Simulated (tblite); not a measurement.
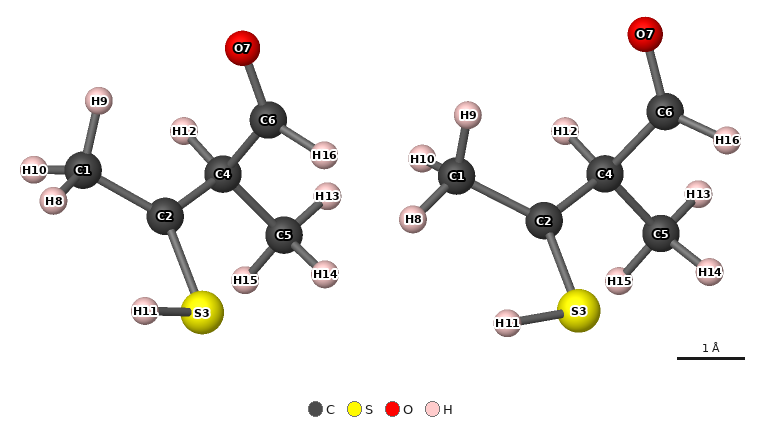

Two geometries of C5H9OS (multiplicity 2), drawn at one scale. One is the start of a relaxation, the other its converged end. A ball-and-stick model, seen at a tilt.

Method: tblite 0.8.0, GFN2-xTB geometry optimisation, gas phase. 

Which one is relaxed?

The left one is the relaxed one. Over 88 geometry steps the energy falls by 24.0 kJ/mol. The largest move after the best rigid fit is that of H8, 0.51 Å. Largest moves by element: H 0.51 Å, O 0.48 Å, C 0.32 Å, S 0.26 Å. Near-neighbour distances that change, for instance: C2–C6 2.458 → 2.125 Å, C1–C2 1.515 → 1.482 Å, C2–C4 1.505 → 1.485 Å, C6–O7 1.229 → 1.214 Å. Bond angles that change, for instance: C2–C4–C6 108.5° → 90.1°, C5–C4–C6 109.6° → 114.8°, C5–C4–H12 107.0° → 112.1°. Groups turn about C1–C2 by about 20°.

Run time: the GFN2-xTB geometry optimisation behind this (16 atoms in its input) took 0.54 s of wall time on one thread of Arm Neoverse V1, with a peak memory of 0.18 GiB. The host was shared with other jobs, which can slow a run.
